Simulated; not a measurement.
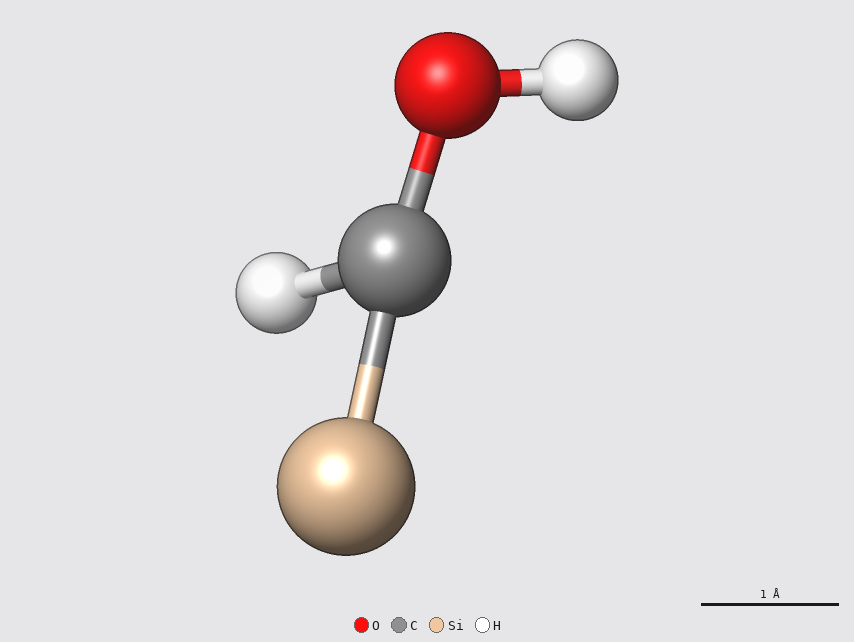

The picture shows a molecular structure as a ball-and-stick model.

The geometry was computed by an optimisation with PBE-D4/def2-SVP. No frequency run is at hand to confirm it as a minimum.

What does the picture show?

Formula CH2OSi. Coordination: 1 O bent; 1 C T-shaped.

The run behind this (5 atoms in its input) took 5.5 s (wall time) on 2 threads of AMD EPYC 7B13. The host was shared, so the time is rough. The program was a development build.
